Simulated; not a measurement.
# F on Mg(0001): the work function

The potential energy of an electron, averaged over planes parallel to the surface, for a clean slab of Mg(0001) and one with F on its upper face (PBE). Zero is each slab's Fermi level.

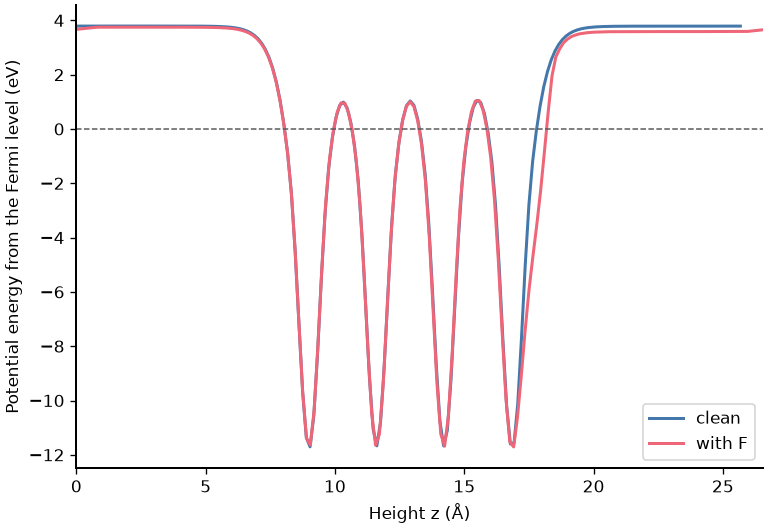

There is one F atom to 17.8 Å² of surface. F lowers the work function of the covered face from 3.79 to 3.59 eV; the bare lower face of the same slab stays at 3.75 eV. A drop means that the layer carries a dipole with its positive end outwards, of 0.02 e Å for each adsorbate. The slopes at the cell's edges are the counter-step of the dipole correction.

Unless a measurement is named, the values are calculated.

What the underlying runs cost (PBE, cutoff 420 eV), all on 4 threads of Arm Neoverse V1, shared host:

| run | formula | atoms | k-mesh | wall time |
| --- | --- | --- | --- | --- |
| relaxation of atoms | Mg | 4 | 12×12×1 | 5.9 s |
| relaxation of atoms and DOS | Mg8F | 18 | 6×6×1 | 1.9 min |
